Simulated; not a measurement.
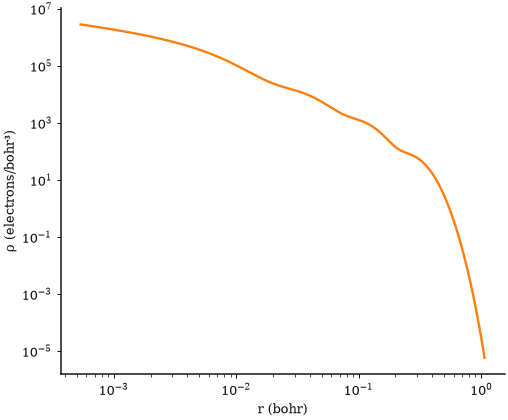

System: the Np⁵¹⁺ ion, configuration [Kr] 4d6. The calculation used the in-house radial solver at this level: scalar-relativistic Kohn-Sham, BLYP, spin-unpolarised, spherical densities, point nucleus.

The plot shows the electron density ρ(r) on a logarithmic scale.

### What does the plot show?

The density falls from 2.9×10⁶ electrons/bohr³ at the inner end (r = 0.00054 bohr) to 0.001 at r = 0.858 bohr, a common measure of the size of an atom or ion. The steps in the slope mark the shells; the radial density has its minima at 0.017, 0.074 and 0.23 bohr.

The run behind this took 0.17 s on one thread (processor not recorded).
